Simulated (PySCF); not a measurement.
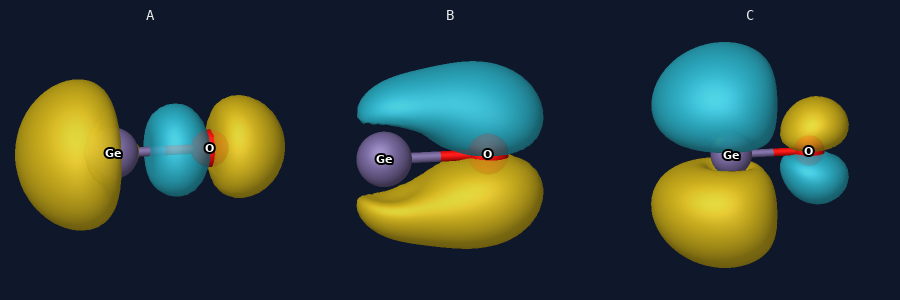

*GeO. Three frontier orbitals, each drawn at the value that holds 80 % of its norm (yellow and cyan are the two phases), in no order; of a degenerate pair one member is drawn.*

All numbers below come from PBE0/pcseg-1, non-relativistic, at a bond length of 1.646 Å (PySCF 2.14.0).

### Label each orbital by symmetry, say whether it is occupied, and order them by energy.

Orbital B: π, occupied, −8.92 eV; mainly on O (80 %).
Orbital A: σ, occupied, −8.57 eV; shared between the atoms (Ge 55 %, O 45 %).
Orbital C: π, empty, −2.11 eV; mainly on Ge (85 %).
